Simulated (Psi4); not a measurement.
C₂H₆NSi: single-point calculation

- system: C₂H₆NSi, multiplicity 2
- method: MP2/def2-TZVP, UHF (Psi4 1.11)

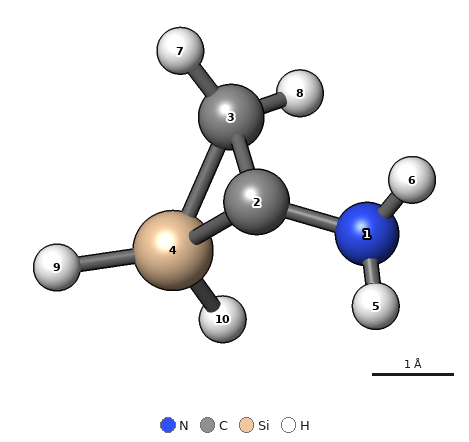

*The input geometry (ball-and-stick view, seen at a tilt; atoms are numbered from 1 in the order of the input).*

Bond lengths as drawn: C–C 1.54 Å, C–H 1.08 to 1.09 Å, C–N 1.44 Å, C–Si 1.85 to 1.86 Å, H–N 1.01 Å and H–Si 1.48 Å.

The input (run.py):
```python
import psi4

psi4.set_memory('1600 MB')
psi4.set_num_threads(1)
psi4.core.set_output_file('run.log', False)

geom = psi4.geometry("""
0 2
N     -2.52694177     1.56110275    -0.59375195
C      0.09089583     1.11002513    -0.02853486
C      0.55954791    -0.98209067     1.93734722
Si     1.59681858    -1.80638920    -1.29465137
H     -2.74085877     2.43453417    -2.27900971
H     -3.35237415     2.64845116     0.75116613
H      1.93715825    -0.58902763     3.40396367
H     -1.14876451    -1.88405695     2.62785315
H      4.32501618    -1.77615358    -1.90011962
H      0.05725870    -3.57177135    -2.80964480
units au
symmetry c1
""")

psi4.set_options({
    'basis': 'def2-TZVP',
    'reference': 'uhf',
    'num_frozen_docc': 8,
})

E, wfn = psi4.energy("mp2", return_wfn=True)
print(f'total energy {E:.8f} hartree = {E * 27.211386:.5f} eV')
for k, v in sorted(psi4.core.scalar_variables().items()):
    print(f'{k:45s} {v:18.10f}')
```

Command:
```bash
python run.py
```

Output:
```
SCF Algorithm Type (re)set to DF.

   => Loading Basis Set <=

    Name: DEF2-TZVP
    Role: ORBITAL
    Keyword: BASIS

         ---------------------------------------------------------
                                   SCF
                              UHF Reference
                        1 Threads,   1525 MiB Core
         ---------------------------------------------------------

  ==> Geometry <==

    Molecular point group: c1
    Full point group: C1

    Geometry (in Bohr), charge = 0, multiplicity = 2:

       Center              X                  Y                   Z               Mass
    ------------   -----------------  -----------------  -----------------  -----------------
         N           -2.751366999888     1.976242028950    -0.290582487415    14.003074004430
         C           -0.133529399888     1.525164408950     0.274634602585    12.000000000000
         C            0.335122680112    -0.566951391050     2.240516682585    12.000000000000
         SI           1.372393350112    -1.391249921050    -0.991481907415    27.976926534650
         H           -2.965283999888     2.849673448950    -1.975840247415     1.007825032230
         H           -3.576799379888     3.063590438950     1.054335592585     1.007825032230
         H            1.712733020112    -0.173888351050     3.707133132585     1.007825032230
         H           -1.373189739888    -1.468917671050     2.931022612585     1.007825032230
         H            4.100590950112    -1.361014301050    -1.596950157415     1.007825032230
         H           -0.167166529888    -3.156632071050    -2.506475337415     1.007825032230

  Running in c1 symmetry.

  Rotational constants: A =      0.39527  B =      0.15834  C =      0.12740 [cm^-1]
  Rotational constants: A =  11849.86427  B =   4747.02956  C =   3819.29115 [MHz]
  Nuclear repulsion =  155.713042636309012

  Charge       = 0
  Multiplicity = 2
  Electrons    = 39
  Nalpha       = 20
  Nbeta        = 19

  ==> Algorithm <==

  SCF Algorithm Type is DF.
  DIIS enabled.
  MOM disabled.
  Fractional occupation disabled.
  Guess Type is SAD.
  Energy threshold   = 1.00e-08
  Density threshold  = 1.00e-08
  Integral threshold = 1.00e-12

  ==> Primary Basis <==

  Basis Set: DEF2-TZVP
    Blend: DEF2-TZVP
    Number of shells: 70
    Number of basis functions: 166
    Number of Cartesian functions: 186
    Spherical Harmonics?: true
    Max angular momentum: 3

   => Loading Basis Set <=

    Name: (DEF2-TZVP AUX)
    Role: JKFIT
    Keyword: DF_BASIS_SCF

  ==> Integral Setup <==

  DFHelper Memory: AOs need 0.101 GiB; user supplied 1.118 GiB.
  SCF_SUBTYPE=INCORE selected. In-core MEM_DF algorithm will be used.
  Using in-core AOs.

  ==> MemDFJK: Density-Fitted J/K Matrices <==

    J tasked:                   Yes
    K tasked:                   Yes
    wK tasked:                   No
    Memory [MiB]:              1144
    Algorithm:                 Core
    Schwarz Cutoff:           1E-12
    Mask sparsity (%):       1.3064
    Fitting Condition:        1E-10

   => Auxiliary Basis Set <=

  Basis Set: (DEF2-TZVP AUX)
    Blend: DEF2-UNIVERSAL-JKFIT
    Number of shells: 149
    Number of basis functions: 463
    Number of Cartesian functions: 546
    Spherical Harmonics?: true
    Max angular momentum: 4

  Minimum eigenvalue in the overlap matrix is 3.4337178036E-04.
  Reciprocal condition number of the overlap matrix is 4.2823616967E-05.
    Using symmetric orthogonalization.

  ==> Pre-Iterations <==

  SCF Guess: Superposition of Atomic Densities via on-the-fly atomic UHF (no occupation information).

   -------------------------
    Irrep   Nso     Nmo
   -------------------------
     A        166     166
   -------------------------
    Total     166     166
   -------------------------

  ==> Iterations <==

                           Total Energy        Delta E     RMS |[F,P]|

   @DF-UHF iter SAD:  -421.97438896851156   -4.21974e+02   0.00000e+00
   @DF-UHF iter   1:  -422.39952040693595   -4.25131e-01   3.10832e-03 DIIS/ADIIS
   @DF-UHF iter   2:  -422.52111628086504   -1.21596e-01   1.61628e-03 DIIS/ADIIS
   @DF-UHF iter   3:  -422.55835155093416   -3.72353e-02   3.24658e-04 DIIS/ADIIS
   @DF-UHF iter   4:  -422.56210305935667   -3.75151e-03   1.12187e-04 DIIS/ADIIS
   @DF-UHF iter   5:  -422.56268716690016   -5.84108e-04   5.87292e-05 DIIS
   @DF-UHF iter   6:  -422.56294953214234   -2.62365e-04   3.20531e-05 DIIS
   @DF-UHF iter   7:  -422.56303016580802   -8.06337e-05   1.67026e-05 DIIS
   @DF-UHF iter   8:  -422.56305624562742   -2.60798e-05   8.48966e-06 DIIS
   @DF-UHF iter   9:  -422.56306371376809   -7.46814e-06   4.06238e-06 DIIS
   @DF-UHF iter  10:  -422.56306552400099   -1.81023e-06   1.99094e-06 DIIS
   @DF-UHF iter  11:  -422.56306594175715   -4.17756e-07   9.81265e-07 DIIS
   @DF-UHF iter  12:  -422.56306603940322   -9.76461e-08   5.32218e-07 DIIS
   @DF-UHF iter  13:  -422.56306606388637   -2.44831e-08   2.99111e-07 DIIS
   @DF-UHF iter  14:  -422.56306607357112   -9.68475e-09   1.48718e-07 DIIS
   @DF-UHF iter  15:  -422.56306607606598   -2.49486e-09   6.45437e-08 DIIS
   @DF-UHF iter  16:  -422.56306607646559   -3.99609e-10   3.06515e-08 DIIS
   @DF-UHF iter  17:  -422.56306607654130   -7.57154e-11   1.54324e-08 DIIS
   @DF-UHF iter  18:  -422.56306607655858   -1.72804e-11   7.90876e-09 DIIS
  Energy and wave function converged.

  ==> Post-Iterations <==

   @Spin Contamination Metric:   1.619597375E-02
   @S^2 Expected:                7.500000000E-01
   @S^2 Observed:                7.661959738E-01
   @S   Expected:                5.000000000E-01
   @S   Observed:                5.000000000E-01

    Orbital Energies [Eh]
    ---------------------

    Alpha Occupied:

       1A    -68.768390     2A    -15.561204     3A    -11.258959
       4A    -11.211585     5A     -6.119452     6A     -4.227083
       7A     -4.225959     8A     -4.225039     9A     -1.195406
      10A     -1.009005    11A     -0.776713    12A     -0.694296
      13A     -0.652699    14A     -0.619175    15A     -0.575275
      16A     -0.505349    17A     -0.485239    18A     -0.427297
      19A     -0.388820    20A     -0.303238

    Alpha Virtual:

      21A      0.110066    22A      0.137011    23A      0.146426
      24A      0.172310    25A      0.199830    26A      0.206820
      27A      0.207963    28A      0.222472    29A      0.266919
      30A      0.292478    31A      0.305231    32A      0.329751
      33A      0.335343    34A      0.348490    35A      0.362774
      36A      0.371105    37A      0.424788    38A      0.426590
      39A      0.447986    40A      0.481877    41A      0.527294
      42A      0.534714    43A      0.544512    44A      0.568472
      45A      0.573531    46A      0.605666    47A      0.613798
      48A      0.636917    49A      0.674462    50A      0.689708
      51A      0.712587    52A      0.714314    53A      0.746118
      54A      0.764698    55A      0.791683    56A      0.808170
      57A      0.850209    58A      0.940708    59A      0.999250
      60A      1.065518    61A      1.087175    62A      1.117110
      63A      1.154610    64A      1.161525    65A      1.202273
      66A      1.244092    67A      1.253275    68A      1.280183
      69A      1.308662    70A      1.356276    71A      1.382512
      72A      1.397794    73A      1.427630    74A      1.431165
      75A      1.454451    76A      1.487937    77A      1.515256
      78A      1.532073    79A      1.543841    80A      1.588767
      81A      1.615603    82A      1.628047    83A      1.686049
      84A      1.713101    85A      1.744565    86A      1.785489
      87A      1.873874    88A      1.886876    89A      1.909791
      90A      1.933751    91A      1.975546    92A      2.047707
      93A      2.082246    94A      2.112610    95A      2.165202
      96A      2.194974    97A      2.199837    98A      2.245278
      99A      2.262040   100A      2.310564   101A      2.313738
     102A      2.386956   103A      2.410836   104A      2.450123
     105A      2.535359   106A      2.564575   107A      2.611182
     108A      2.645021   109A      2.686655   110A      2.717286
     111A      2.790145   112A      2.815340   113A      2.839857
     114A      2.896026   115A      2.909244   116A      2.929557
     117A      2.983329   118A      3.054465   119A      3.073783
     120A      3.181781   121A      3.195081   122A      3.220592
     123A      3.274872   124A      3.324481   125A      3.350690
     126A      3.389730   127A      3.435837   128A      3.445405
     129A      3.521747   130A      3.552672   131A      3.575239
     132A      3.674302   133A      3.705631   134A      3.728004
     135A      3.784328   136A      3.840296   137A      3.922880
     138A      3.962497   139A      4.033349   140A      4.082986
     141A      4.212455   142A      4.307369   143A      4.378912
     144A      4.459122   145A      4.618281   146A      4.729945
     147A      4.767462   148A      4.827255   149A      5.095683
     150A      5.155795   151A      5.180919   152A      5.237643
     153A      5.311679   154A      5.492764   155A      5.537212
     156A      5.601590   157A      5.697596   158A      5.924605
     159A      6.227556   160A      6.810029   161A      6.893369
     162A      7.260709   163A     11.945284   164A     23.302410
     165A     23.419870   166A     33.217730

    Beta Occupied:

       1A    -68.767744     2A    -15.556803     3A    -11.235440
       4A    -11.213146     5A     -6.118656     6A     -4.225475
       7A     -4.224842     8A     -4.224012     9A     -1.175393
      10A     -0.990952    11A     -0.747887    12A     -0.683509
      13A     -0.647913    14A     -0.593752    15A     -0.558068
      16A     -0.485557    17A     -0.432968    18A     -0.408593
      19A     -0.356574

    Beta Virtual:

      20A      0.089882    21A      0.131332    22A      0.142609
      23A      0.148509    24A      0.176379    25A      0.201612
      26A      0.208429    27A      0.212665    28A      0.237991
      29A      0.280362    30A      0.293722    31A      0.312622
      32A      0.334819    33A      0.347958    34A      0.359611
      35A      0.372507    36A      0.395818    37A      0.428510
      38A      0.440130    39A      0.453601    40A      0.497669
      41A      0.535121    42A      0.539238    43A      0.552341
      44A      0.580341    45A      0.586721    46A      0.612488
      47A      0.622184    48A      0.647816    49A      0.680208
      50A      0.701112    51A      0.717742    52A      0.721365
      53A      0.755461    54A      0.770462    55A      0.800142
      56A      0.813428    57A      0.856396    58A      0.954570
      59A      1.029769    60A      1.072611    61A      1.096670
      62A      1.127818    63A      1.162253    64A      1.166551
      65A      1.210791    66A      1.251801    67A      1.258407
      68A      1.284203    69A      1.314161    70A      1.365332
      71A      1.392586    72A      1.407494    73A      1.430426
      74A      1.436333    75A      1.470806    76A      1.497615
      77A      1.523135    78A      1.540828    79A      1.554255
      80A      1.593050    81A      1.627422    82A      1.634751
      83A      1.711975    84A      1.723077    85A      1.761921
      86A      1.787843    87A      1.877049    88A      1.889015
      89A      1.917863    90A      1.957541    91A      1.979666
      92A      2.061332    93A      2.088076    94A      2.116732
      95A      2.170002    96A      2.197056    97A      2.202738
      98A      2.251672    99A      2.268027   100A      2.314437
     101A      2.318811   102A      2.391746   103A      2.414660
     104A      2.460362   105A      2.538997   106A      2.568742
     107A      2.614469   108A      2.648979   109A      2.691688
     110A      2.723174   111A      2.797343   112A      2.819835
     113A      2.847672   114A      2.899573   115A      2.916262
     116A      2.938055   117A      2.989010   118A      3.055396
     119A      3.085116   120A      3.192057   121A      3.203028
     122A      3.230521   123A      3.281532   124A      3.334746
     125A      3.364606   126A      3.401547   127A      3.448873
     128A      3.453250   129A      3.532083   130A      3.565959
     131A      3.595817   132A      3.684993   133A      3.718199
     134A      3.741470   135A      3.800496   136A      3.859757
     137A      3.932939   138A      3.971969   139A      4.042574
     140A      4.100952   141A      4.221966   142A      4.314580
     143A      4.389536   144A      4.462345   145A      4.622677
     146A      4.735098   147A      4.775222   148A      4.830060
     149A      5.104218   150A      5.165912   151A      5.187999
     152A      5.248170   153A      5.316365   154A      5.498120
     155A      5.542972   156A      5.610119   157A      5.704249
     158A      5.928996   159A      6.230076   160A      6.810328
     161A      6.895874   162A      7.261522   163A     11.946396
     164A     23.315375   165A     23.424202   166A     33.220430

    Final Occupation by Irrep:
              A
    DOCC [    19 ]
    SOCC [     1 ]
    NA   [    20 ]
    NB   [    19 ]

  @DF-UHF Final Energy:  -422.56306607655858

   => Energetics <=

    Nuclear Repulsion Energy =            155.7130426363090123
    One-Electron Energy =                -890.6747450286719641
    Two-Electron Energy =                 312.3986363158043105
    Total Energy =                       -422.5630660765585844

  UHF NO Occupations:
  HONO-2 :   18  A 1.9985081
  HONO-1 :   19  A 1.9954652
  HONO-0 :   20  A 1.0000000
  LUNO+0 :   21  A 0.0045348
  LUNO+1 :   22  A 0.0014919
  LUNO+2 :   23  A 0.0009331
  LUNO+3 :   24  A 0.0006833

Computation Completed

Properties will be evaluated at   0.000000,   0.000000,   0.000000 [a0]

Properties computed using the SCF density matrix

 Multipole Moments:

 ------------------------------------------------------------------------------------
     Multipole            Electronic (a.u.)      Nuclear  (a.u.)        Total (a.u.)
 ------------------------------------------------------------------------------------

 L = 1.  Multiply by 2.5417464519 to convert [e a0] to [Debye]
 Dipole X            :          0.9861126           -1.1056181           -0.1195055
 Dipole Y            :          0.2708509           -0.1417151            0.1291358
 Dipole Z            :         -0.8816549            0.7893092           -0.0923457
 Magnitude           :                                                    0.1987092

 ------------------------------------------------------------------------------------

	total time  =          6 seconds =       0.10 minutes

  //>>>>>>>>>>>>>>>>>>>>>>>>>>>>>>>>>>>//
  //               DFMP2               //
  //<<<<<<<<<<<<<<<<<<<<<<<<<<<<<<<<<<<//

   => Loading Basis Set <=

    Name: (DEF2-TZVP AUX)
    Role: RIFIT
    Keyword: DF_BASIS_MP2

	 --------------------------------------------------------
	                          DF-MP2
	      2nd-Order Density-Fitted Moller-Plesset Theory
	              UMP2 Wavefunction,   1 Threads

	 --------------------------------------------------------

	 --------------------------------------------------------
	                 NBF =   166, NAUX =   431
	 --------------------------------------------------------
	   CLASS    FOCC     OCC    AOCC    AVIR     VIR    FVIR
	   ALPHA       8      20      12     146     146       0
	    BETA       8      19      11     147     147       0
	 --------------------------------------------------------

	-----------------------------------------------------------
	 ==================> DF-MP2 Energies <====================
	-----------------------------------------------------------
	 Reference Energy          =    -422.5630660765585844 [Eh]
	 Singles Energy            =      -0.0000000000000000 [Eh]
	 Same-Spin Energy          =      -0.1466485503900625 [Eh]
	 Opposite-Spin Energy      =      -0.4817703976805860 [Eh]
	 Correlation Energy        =      -0.6284189480706485 [Eh]
	 Total Energy              =    -423.1914850246292303 [Eh]
	-----------------------------------------------------------
	 ================> DF-SCS-MP2 Energies <==================
	-----------------------------------------------------------
	 SCS Same-Spin Scale       =       0.3333333333333333 [-]
	 SCS Opposite-Spin Scale   =       1.2000000000000000 [-]
	 SCS Same-Spin Energy      =      -0.0488828501300208 [Eh]
	 SCS Opposite-Spin Energy  =      -0.5781244772167031 [Eh]
	 SCS Correlation Energy    =      -0.6270073273467239 [Eh]
	 SCS Total Energy          =    -423.1900734039053305 [Eh]
	-----------------------------------------------------------

	total time  =          1 seconds =       0.02 minutes
```

Results in brief:

```json
{"quantity": "outcome", "value": "converged"}
{"quantity": "total energy", "value": "−423.191485 hartree"}
{"quantity": "SCF energy", "value": "−422.563066 hartree"}
{"quantity": "MP2 energy", "value": "−423.191485 hartree"}
{"quantity": "correlation energy", "value": "−0.628419 hartree"}
{"quantity": "basis functions", "value": "166"}
{"quantity": "⟨S²⟩", "value": "0.766"}
{"quantity": "hardware", "value": "1 thread of AMD EPYC (Zen 3), 192 GiB of memory available, shared host"}
{"quantity": "wall time", "value": "9.6 s"}
{"quantity": "peak memory", "value": "0.3 GiB"}
```
